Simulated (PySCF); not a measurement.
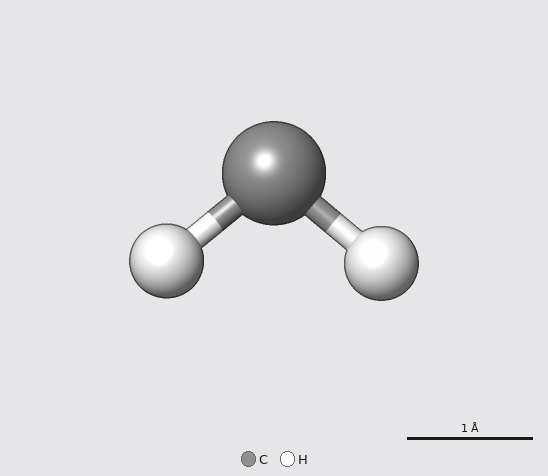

Ball-and-stick drawing of a structure. Every bond is drawn as one stick, whatever its order.

The geometry was computed by an optimisation with PBE0-D3(BJ)/def2-SVP. No frequency run is at hand to confirm it as a minimum.

> What is the molecular formula?

CH2, 3 atoms: 1 carbon and 2 hydrogen.

> Write the SMILES.

[CH2]

The singlet of CH2 was imposed, and no run here tests it against higher spins, which may well lie lower.

Run time: the PBE0-D3(BJ)/def2-SVP geometry optimisation behind this (3 atoms in its input) took 1.5 s on one thread of Arm Neoverse V1, with a peak memory of 0.22 GiB. The host was shared, so the time is rough.
